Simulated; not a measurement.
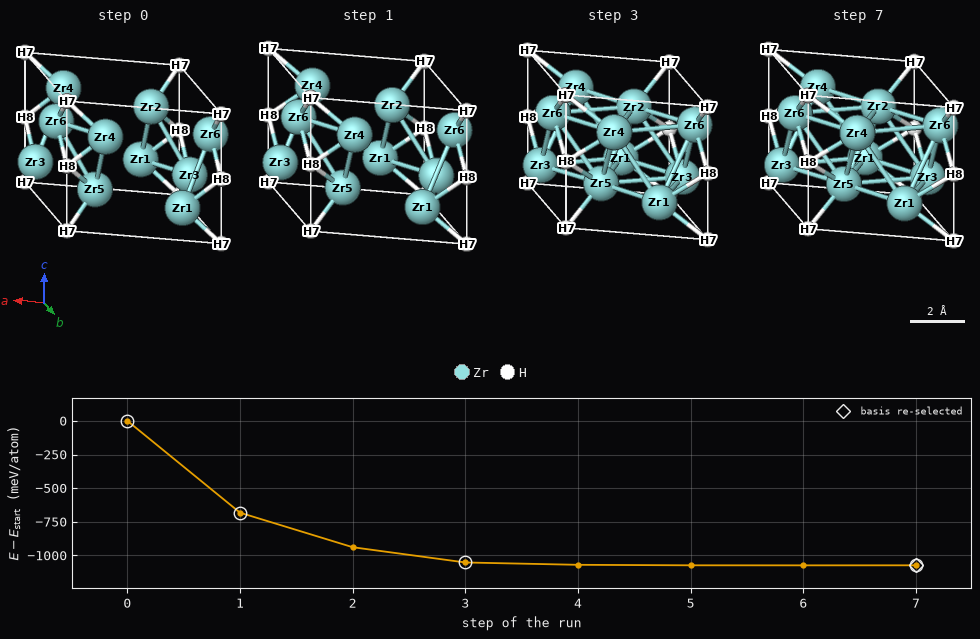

Frames of a relaxation of solid Zr3H (a generated structure, set up in P6_3/mcm) (coarse preliminary run), marked on the history of the run. The picture is a ball-and-stick view of the cell of the calculation, seen from a free direction.

Theory: DFT PBE, scalar-relativistic, plane waves, PAW.

The input:
```yaml
crystal:
  lattice:
    - [5.94667315, 0.0, 0.0]
    - [-2.97333658, 5.14997002, 0.0]
    - [0.0, 0.0, 5.09327882]
  atoms:
    - { symbol: Zr, position: [0.25, 0.0, 0.25] }
    - { symbol: Zr, position: [0.25, 0.25, 0.75] }
    - { symbol: Zr, position: [0.0, 0.25, 0.25] }
    - { symbol: Zr, position: [0.75, 0.0, 0.75] }
    - { symbol: Zr, position: [0.75, 0.75, 0.25] }
    - { symbol: Zr, position: [0.0, 0.75, 0.75] }
    - { symbol: H, position: [0.0, 0.0, 0.0] }
    - { symbol: H, position: [0.0, 0.0, 0.5] }
basis:
  ecutwfc: 420
kpoints:
  mp_grid: { grid: [3, 3, 4] }
hamiltonian:
  xc: pbe
scf:
  occupations: { method: gaussian, width: 0.1 }
  lower_state_search: "off"
output:
  forces: true
  stress: true
  eigenvalues: true
relax:
  adjacent_minimum: "off"
  f_tol: 0.04
  max_steps: 70
  cell: { stress_tol: 0.4 }
```

Command:
```bash
dft run input.yaml --threads 1 --pin off --max-ram 2560MiB --backend cpu --events-out ev --progress --plain --runs-dir out
```

What happens along the run?

The largest moves relative to the cell, 0.49 Å, are those of Zr1, Zr2, Zr3, Zr4, Zr5 and Zr6. Zr1 goes along +a. H stays in place. The drawn cell changes as follows: a = b 5.947 → 5.614 Å (−5.6 %), c 5.093 → 5.238 Å (+2.8 %); the volume changes by −8.3 %. Among the contacts that change: Zr1–Zr4 3.915 → 3.188 Å, Zr1–Zr3 3.933 → 3.219 Å, Zr1–Zr3 (another image) 2.575 → 3.287 Å, Zr1–H7 1.957 → 2.306 Å. New near contacts form, among them: Zr1–Zr3 (3.93 → 3.22 Å), Zr1–Zr4 (3.91 → 3.19 Å), Zr1–Zr5 (3.93 → 3.22 Å), Zr2–Zr4 (3.93 → 3.22 Å). Among the angles between lasting bonds that change: Zr1–H7–Zr2 97.7° → 89.1°, Zr1–H7–Zr3 82.3° → 90.9°. The space group stays P6_3/mcm (No. 193). After 6 accepted moves (7 points after the start) the energy has fallen by 1073 meV per atom. Largest force component: 6.9 eV/Å at the start, 0.017 eV/Å at the end. The pressure goes from 22.15 to 0.00 GPa. At 1 point the geometry stayed and the basis and grid were re-selected for the new cell (energy shift of 0.3 meV per atom at most each time). Energy changes below include the shifts from bases selected anew. From step 0 to 1: Zr atoms move most (0.20 Å), volume +5.2 %, energy −682 meV per atom. From step 1 to 3: Zr atoms move most (0.32 Å), volume −17.7 %, energy −370 meV per atom. From step 3 to 7: Zr atoms move most (0.02 Å), volume +5.9 %, energy −21.1 meV per atom.

```
step  E − E(0), meV/atom  largest force component, eV/Å  pressure, GPa  volume, Å³/atom                      note
   0                0.00                         6.8934          22.15           19.498                          
   1             -682.27                         2.2197          -0.74           20.507                          
   2             -938.81                         1.7778           0.49           18.564                          
   3            -1052.20                         0.1504           6.28           16.869                          
   4            -1069.61                         0.3198           0.12           17.899                          
   5            -1073.24                         0.1029          -0.27           17.911                          
   6            -1073.55                         0.0167           0.04           17.871                          
   7            -1073.27                         0.0168           0.00           17.871  same geometry, new basis
```

Cost: the PBE cell relaxation behind this (8 atoms in its input) needed 64 s of wall time on one thread of Intel Xeon at 2.5 GHz (Skylake/Cascade Lake), with a peak memory of 0.44 GiB. The host was shared, and the program was a development build.
